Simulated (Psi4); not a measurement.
**C4H5N (3-butenenitrile) at B3LYP/6-31G(d) (spherical functions)**

Aim: the vertical ionisation energy of C4H5N (3-butenenitrile) at B3LYP/6-31G* (spherical functions), from 2 runs. 

The calculation is run with Psi4 1.11.

2 further runs of the same task are left out: 2 set aside as unsound or not needed.

## 1. Starting point

C4H5N: 10 atoms, total charge 0, spin state singlet. SMILES: `C=CCC#N`. The coordinates come from a PBE0-D4/def2-TZVP relaxation. This is one conformer, not always the lowest.

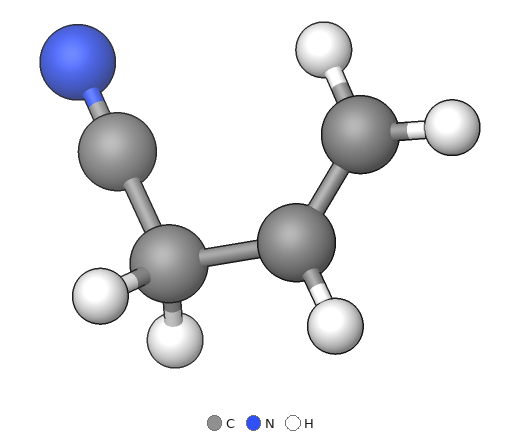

Viewed from a chosen angle; carbon grey, nitrogen blue, hydrogen white.

## 2. Energy and gradient at B3LYP/6-31G(d) (spherical functions)

c4h5n.in

```
memory 1600 mb

molecule system {
  0 1
  C
  C 1 R2
  C 2 R3 1 A3
  C 3 R4 2 A4 1 D4
  N 4 R5 2 A5 1 D5
  H 1 R6 2 A6 3 D6
  H 1 R7 6 A7 2 D7
  H 2 R8 1 A8 7 D8
  H 3 R9 4 A9 2 D9
  H 3 R10 9 A10 4 D10

  R2 = 1.322363
  R3 = 1.502199
  A3 = 125.59205
  R4 = 1.453009
  A4 = 113.86211
  D4 = -0.12447
  R5 = 1.149072
  A5 = 145.53812
  D5 = -0.21675
  R6 = 1.085139
  A6 = 121.75988
  D6 = 0.04997
  R7 = 1.082931
  A7 = 117.43059
  D7 = -179.95096
  R8 = 1.086392
  A8 = 120.2627
  D8 = -0.01261
  R9 = 1.096026
  A9 = 108.27866
  D9 = -122.79223
  R10 = 1.096031
  A10 = 105.90373
  D10 = 115.94082
  symmetry c1
}

set basis 6-31G*
set puream true
set e_convergence 1e-09
set d_convergence 1e-08
set scf_type pk
set dft_radial_points 99
set dft_spherical_points 590

E, wfn = gradient('b3lyp', return_wfn=True)
oeprop(wfn, 'MULLIKEN_CHARGES', 'WIBERG_LOWDIN_INDICES', 'DIPOLE')
```

On the command line:

```bash
$ psi4 c4h5n.in c4h5n.out -n 1
```

c4h5n.out:

```text
[...]
  Running in c1 symmetry.
[...]
  Nuclear repulsion =  143.411209948302115
[...]
  Multiplicity = 1
[...]
  Nalpha       = 18
  Nbeta        = 18
[...]
    Number of basis functions: 80
[...]
   @RKS iter   1:  -209.82672634785263   -4.55771e-01   9.50078e-03 DIIS/ADIIS
[...]
   @RKS iter  12:  -210.13752689268364   -2.41585e-12   5.66560e-09 DIIS
[...]
    Orbital Energies [Eh]
    ---------------------
    Doubly Occupied:
       1A    -14.332017     2A    -10.237100     3A    -10.223731
       4A    -10.206976     5A    -10.186771     6A     -0.909724
       7A     -0.826572     8A     -0.735335     9A     -0.596673
      10A     -0.515514    11A     -0.482914    12A     -0.475251
      13A     -0.424174    14A     -0.379197    15A     -0.356617
      16A     -0.331438    17A     -0.331118    18A     -0.277345
[...]
  @RKS Final Energy:  -210.13752689268364
   => Energetics <=
    Nuclear Repulsion Energy =            143.4112099483021154
    One-Electron Energy =                -565.7303187764497352
    Two-Electron Energy =                 236.8034400473838730
    DFT Exchange-Correlation Energy =     -24.6218581119199200
    Empirical Dispersion Energy =           0.0000000000000000
    VV10 Nonlocal Energy =                  0.0000000000000000
    Total Energy =                       -210.1375268926836384
[...]
  -Total Gradient:
     Atom            X                  Y                   Z
    ------   -----------------  -----------------  -----------------
       1        0.000057936807    -0.000313399649     0.008774032730
       2        0.000002976852    -0.004685358508    -0.005469679070
       3       -0.000054311498    -0.000661531138    -0.005273759381
       4        0.000016307325    -0.015368831925    -0.010570339076
       5        0.000038898200     0.023942193864     0.014400777781
       6       -0.000022690114     0.000451242982     0.001482553328
       7       -0.000013070794    -0.001392047918     0.001787749327
       8       -0.000017088518    -0.001483237259    -0.001136018224
       9       -0.001545552264    -0.000238599798    -0.002010512634
      10        0.001536539788    -0.000250517559    -0.001986744032
[...]
 Multipole Moments:
 ------------------------------------------------------------------------------------
     Multipole            Electronic (a.u.)      Nuclear  (a.u.)        Total (a.u.)
 ------------------------------------------------------------------------------------
 L = 1.  Multiply by 2.5417464519 to convert [e a0] to [Debye]
 Dipole X            :         -0.0068475            0.0104711            0.0036236
 Dipole Y            :         -3.9386097            5.2059557            1.2673460
 Dipole Z            :          0.1334248            0.5811562            0.7145810
 Magnitude           :                                                    1.4549244
[...]
  Mulliken Charges: (a.u.)
   Center  Symbol    Alpha    Beta     Spin     Total
       1     C     3.16120  3.16120  0.00000 -0.32240
       2     C     3.03249  3.03249  0.00000 -0.06497
       3     C     3.18618  3.18618  0.00000 -0.37237
       4     C     2.89652  2.89652  0.00000  0.20696
       5     N     3.65753  3.65753  0.00000 -0.31507
       6     H     0.41565  0.41565  0.00000  0.16870
       7     H     0.42534  0.42534  0.00000  0.14931
       8     H     0.42869  0.42869  0.00000  0.14263
       9     H     0.39820  0.39820  0.00000  0.20360
      10     H     0.39820  0.39820  0.00000  0.20361
[...]
```

Run time: 25 s. Hardware: 1 thread of Intel Xeon Platinum 8488C (Sapphire Rapids), shared host; peak memory 0.88 GiB.

## 3. The doublet cation: the energy at UB3LYP/6-31G(d) (spherical functions)

c4h5n.xyz

```xyz
10
C4H5N
C     -1.129800    -0.688300    -0.726400
C     -0.331500    -0.736700     0.326700
C      0.719500     0.278700     0.674500
C      0.811600     1.377200    -0.272100
N      0.873900     2.238900    -1.029700
H     -1.078900     0.123300    -1.444900
H     -1.863000    -1.465500    -0.902800
H     -0.403000    -1.561200     1.030500
H      0.524400     0.697000     1.668600
H      1.702000    -0.202800     0.738800
```

calc.py

```python
import psi4

psi4.set_memory('1600 MB')
psi4.set_num_threads(1)
psi4.core.set_output_file('c4h5n.out', False)

with open('c4h5n.xyz') as f:
    atoms = ''.join(f.readlines()[2:])
m = psi4.geometry('1 2\n' + atoms + 'symmetry c1')

options = {'basis': '6-31G*', 'reference': 'uks', 'puream': True, 'e_convergence': 1e-09, 'd_convergence': 1e-08, 'scf_type': 'pk', 'dft_radial_points': 99, 'dft_spherical_points': 590, 'maxiter': 200}
psi4.set_options(options)

result = psi4.energy("b3lyp")
print(f'total energy {result:.8f} hartree = {result * 27.211386:.5f} eV')
for k, v in sorted(psi4.core.scalar_variables().items()):
    print(f'{k:45s} {v:18.10f}')
```

On the command line:

```bash
$ python calc.py
```

c4h5n.out:

```text
[...]
  Running in c1 symmetry.
[...]
  Nuclear repulsion =  143.411191678267613
[...]
  Multiplicity = 2
[...]
  Nalpha       = 18
  Nbeta        = 17
[...]
    Number of basis functions: 80
[...]
   @UKS iter   1:  -209.56657670199553   -1.95622e-01   7.65151e-03 ADIIS/DIIS
[...]
   @UKS iter  17:  -209.76357332013575   -1.58025e-11   7.86782e-09 DIIS
[...]
   @S^2 Observed:                7.522934326E-01
[...]
    Orbital Energies [Eh]
    ---------------------
    Alpha Occupied:
       1A    -14.544636     2A    -10.510090     3A    -10.493906
       4A    -10.470764     5A    -10.428369     6A     -1.126272
       7A     -1.098249     8A     -0.999022     9A     -0.854992
      10A     -0.766928    11A     -0.741903    12A     -0.712517
      13A     -0.686741    14A     -0.635505    15A     -0.585403
      16A     -0.552481    17A     -0.537984    18A     -0.535966
    Alpha Virtual:
      19A     -0.285499    20A     -0.174178    21A     -0.163804
      22A     -0.114793    23A     -0.084683    24A     -0.078606
      25A     -0.040014    26A     -0.035004    27A     -0.026526
[...]
  @UKS Final Energy:  -209.76357332013575
   => Energetics <=
    Nuclear Repulsion Energy =            143.4111916782676133
    One-Electron Energy =                -556.9648247351851751
    Two-Electron Energy =                 228.1450654830727274
    DFT Exchange-Correlation Energy =     -24.3550057462909493
    Empirical Dispersion Energy =           0.0000000000000000
    VV10 Nonlocal Energy =                  0.0000000000000000
    Total Energy =                       -209.7635733201357482
[...]
 Multipole Moments:
 ------------------------------------------------------------------------------------
     Multipole            Electronic (a.u.)      Nuclear  (a.u.)        Total (a.u.)
 ------------------------------------------------------------------------------------
 L = 1.  Multiply by 2.5417464519 to convert [e a0] to [Debye]
 Dipole X            :          0.9595990           -1.8859155           -0.9263165
 Dipole Y            :          2.2126165           -4.4796269           -2.2670104
 Dipole Z            :         -0.9285010            1.9534815            1.0249805
 Magnitude           :                                                    2.6548039
[...]
```

The script printed:

```text
total energy -209.76357332 hartree = -5707.95756 eV
CURRENT ENERGY                                   -209.7635733201
CURRENT REFERENCE ENERGY                         -209.7635733201
DD SOLVATION ENERGY                                 0.0000000000
DFT FUNCTIONAL TOTAL ENERGY                      -209.7635733201
DFT TOTAL ENERGY                                 -209.7635733201
DFT VV10 ENERGY                                     0.0000000000
DFT XC ENERGY                                     -24.3550057463
GRID ELECTRONS ALPHA                               17.9999993140
GRID ELECTRONS BETA                                16.9999992810
GRID ELECTRONS TOTAL                               34.9999985950
NUCLEAR REPULSION ENERGY                          143.4111916783
ONE-ELECTRON ENERGY                              -556.9648247352
PCM POLARIZATION ENERGY                             0.0000000000
PE ENERGY                                           0.0000000000
SCF ITERATION ENERGY                             -209.7635733201
SCF ITERATIONS                                     17.0000000000
SCF TOTAL ENERGY                                 -209.7635733201
TWO-ELECTRON ENERGY                               228.1450654831
XC GRID RADIAL POINTS                              99.0000000000
XC GRID SPHERICAL POINTS                          590.0000000000
XC GRID TOTAL POINTS                           545565.0000000000
```

It took 41 s on 1 thread of Intel Xeon Platinum 8488C (Sapphire Rapids), shared host; peak memory 0.87 GiB.

## 4. What came out

At B3LYP/6-31G* (spherical functions):

| quantity | value |
| --- | --- |
| singlet C4H5N: total energy | -210.13753 Eh |
| singlet C4H5N: dipole moment | 3.70 D |
| singlet C4H5N: HOMO energy | -7.55 eV |
| singlet C4H5N: LUMO energy | 0.15 eV |
| singlet C4H5N: HOMO–LUMO gap | 7.70 eV |
| singlet C4H5N: largest force on an atom | 1.437 eV/Å |
| doublet cation: total energy | -209.76357 Eh |
| doublet cation: HOMO energy (highest over α and β) | -14.33 eV |
| doublet cation: LUMO energy (lowest over α and β) | -12.71 eV |
| doublet cation: ⟨S²⟩ | 0.752 |
| vertical ionisation energy (to the doublet cation) | 10.176 eV |

The vertical ionisation energy comes to 10.18 eV (235 kcal/mol). The largest force (singlet C4H5N) is 1.44 eV/Å: the shape isn't a stationary point for this species at this level. −ε(HOMO) before ionisation, 7.55 eV, is 2.63 eV below this ionisation energy. Mulliken charges (singlet C4H5N) run from -0.37 on C3 to +0.21 on C4; they depend strongly on the basis.
